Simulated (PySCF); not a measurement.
**C2H4S (thiirane) at 6 levels**

Wanted: a comparison of 6 runs (B2PLYP/aug-cc-pVDZ, M06-2X/aug-cc-pVDZ, PBE/aug-cc-pVDZ, SVWN5/aug-cc-pVDZ, TPSS/aug-cc-pVDZ, wB97X/aug-cc-pVDZ) of C2H4S (thiirane). The job is set up through a Python script.

The results are computed with PySCF 2.14.0.

1 further run of the same task is left out (set aside as unsound or not needed).

## (1) The structure to begin with

C2H4S: 7 atoms, total charge 0, spin state singlet. SMILES: `C1CS1`. The coordinates come from a PBE0-D4/def2-TZVP relaxation.

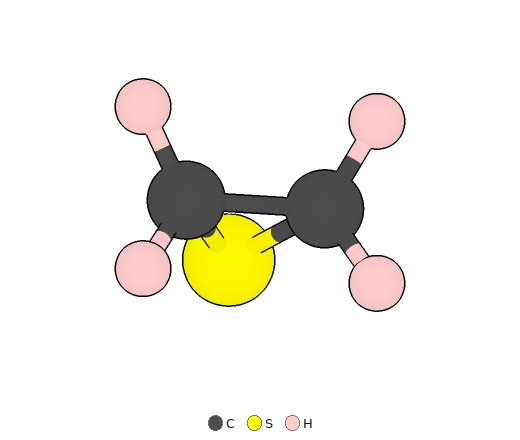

The structure, seen from a chosen angle (carbon dark grey, sulfur yellow, hydrogen pink).

## (2) A single-point energy at B2PLYP/aug-cc-pVDZ (run 1)

input.xyz

```xyz
7

C     -0.515770     0.123480    -0.520180
C      0.600760    -0.036080     0.435470
S     -0.898110    -0.923600     0.895080
H     -0.448740    -0.388430    -1.473330
H     -1.032050     1.076250    -0.547280
H      0.855300     0.806520     1.068140
H      1.438610    -0.658150     0.142080
```

calc.py

```python
from pyscf import gto, dft, mp

mol = gto.M(
    atom='input.xyz',
    max_memory=1860,
    verbose=3,
    spin=0,
    basis='aug-cc-pvdz',
)

mf = dft.RKS(mol)
mf.xc = '0.53*HF + 0.47*B88, 0.73*LYP'
mf.grids.level = 5
mf.conv_tol = 1e-10
mf.kernel()
if not mf.converged:
    mf = mf.newton().run(mf.mo_coeff, mf.mo_occ)

pt = mp.MP2(mf, frozen=7).run()
e_tot = mf.e_tot + 0.27 * pt.e_corr
print('PT2 part  %.8f' % (0.27 * pt.e_corr))
print('Final energy', e_tot)
```

On the command line:

```
$ OMP_NUM_THREADS=1 python calc.py
```

The program printed:

```text
converged SCF energy = -476.423006240327
E(RMP2) = -476.955207558322  E_corr = -0.532201317994257
E(SCS-RMP2) = -476.947278049507  E_corr = -0.52427180917983
PT2 part  -0.14369436
Final energy -476.5667005961859
```

It took 20 s on 1 thread of Intel Xeon at 2.70GHz, shared host; peak memory 0.56 GiB.

## (3) The energy at M06-2X/aug-cc-pVDZ (run 2)

mol.xyz

```xyz
7

C     -0.515770     0.123480    -0.520180
C      0.600760    -0.036080     0.435470
S     -0.898110    -0.923600     0.895080
H     -0.448740    -0.388430    -1.473330
H     -1.032050     1.076250    -0.547280
H      0.855300     0.806520     1.068140
H      1.438610    -0.658150     0.142080
```

run.py

```python
# C1CS1
from pyscf import gto, dft

mol = gto.Mole()
mol.atom = 'mol.xyz'
mol.spin = 0
mol.basis = 'aug-cc-pvdz'
mol.verbose = 4
mol.max_memory = 1860
mol.build()

ks = dft.RKS(mol, xc='m06-2x')
ks.grids.level = 5
ks.conv_tol = 1e-10
ks.kernel()
if not ks.converged:
    ks = ks.newton().run(ks.mo_coeff, ks.mo_occ)

e_tot = ks.e_tot
print('E = %.10f Eh' % e_tot)
```

On the command line:

```
$ OMP_NUM_THREADS=1 python run.py
```

The program printed:

```text
PySCF version 2.14.0

[... 74 lines left out ...]
converged SCF energy = -476.737821775274
E = -476.7378217753 Eh
```

Wall time 31 s (1 thread of Intel Xeon at 2.70GHz, shared host); peak memory 0.62 GiB.

Run 3 isn't shown in full; the table further down has it.

## (4) A single-point energy at SVWN5/aug-cc-pVDZ (run 4)

input.xyz is that of step 2.

run.py

```python
from pyscf import gto, dft

system = gto.Mole()
system.atom = 'input.xyz'
system.max_memory = 1860
system.verbose = 3
system.basis = 'aug-cc-pvdz'
system.build()

calc0 = dft.RKS(system, xc='svwn')
calc0.grids.level = 5
calc0.conv_tol = 1e-10
calc0.kernel()
if not calc0.converged:
    calc0 = calc0.newton().run(calc0.mo_coeff, calc0.mo_occ)

e_final = calc0.e_tot
print('Final energy', e_final)
```

On the command line:

```
$ OMP_NUM_THREADS=1 python run.py
```

The program printed:

```text
converged SCF energy = -474.681613798164
Final energy -474.681613798164
```

It took 11 s on 1 thread of Intel Xeon at 2.70GHz, shared host; peak memory 0.39 GiB.

Run 5 isn't shown in full; the table further down has it.

## (5) The energy at wB97X/aug-cc-pVDZ (run 6)

geometry.xyz

```xyz
7
C2H4S
C     -0.515770     0.123480    -0.520180
C      0.600760    -0.036080     0.435470
S     -0.898110    -0.923600     0.895080
H     -0.448740    -0.388430    -1.473330
H     -1.032050     1.076250    -0.547280
H      0.855300     0.806520     1.068140
H      1.438610    -0.658150     0.142080
```

run.py

```python
from pyscf import gto, dft

system = gto.M(
    atom='geometry.xyz',
    max_memory=1860,
    basis='aug-cc-pvdz',
    verbose=3,
    charge=0,
)

ks = dft.RKS(system, xc='wb97x')
ks.conv_tol = 1e-10
ks.grids.level = 5
ks.kernel()
if not ks.converged:
    ks = ks.newton().run(ks.mo_coeff, ks.mo_occ)

e_final = ks.e_tot
print('Final energy', e_final)
```

On the command line:

```
$ OMP_NUM_THREADS=1 python run.py
```

The program printed:

```text
converged SCF energy = -476.772205493026
Final energy -476.77220549302626
```

Run time: 35 s. Hardware: 1 thread of Intel Xeon at 2.70GHz, shared host; peak memory 0.56 GiB.

## (6) Overview of the runs

```tsv
run	level	frozen core orbitals	energy (Eh)	dipole moment (D)	HOMO energy (eV)	LUMO energy (eV)	wall time
1	B2PLYP/aug-cc-pVDZ	7	-476.566701	2.03	-7.61	0.37	20 s
2	M06-2X/aug-cc-pVDZ	–	-476.737822	1.90	-7.74	-0.04	31 s
3	PBE/aug-cc-pVDZ	–	-476.516174	1.87	-5.34	-0.82	20 s
4	SVWN5/aug-cc-pVDZ	–	-474.681614	1.87	-5.44	-0.95	11 s
5	TPSS/aug-cc-pVDZ	–	-476.838073	1.94	-5.43	-0.64	33 s
6	wB97X/aug-cc-pVDZ	–	-476.772205	2.01	-8.98	1.25	35 s
```

## (7) Results

```
            quantity          value
 run 6: total energy  -476.77221 Eh
run 6: dipole moment         2.01 D
  run 6: HOMO energy       -8.98 eV
  run 6: LUMO energy        1.25 eV
run 6: HOMO–LUMO gap       10.23 eV
```

**Reading.** The dipole moment (its size) runs from 1.87 D (PBE/aug-cc-pVDZ) to 2.03 D (B2PLYP/aug-cc-pVDZ). A double hybrid's value is that of its SCF part. The HOMO–LUMO gap runs from 4.49 eV (SVWN5/aug-cc-pVDZ) to 10.23 eV (wB97X/aug-cc-pVDZ). Totals of different functionals can't be ranked against each other. All runs together took 2.5 min, the longest 35 s.
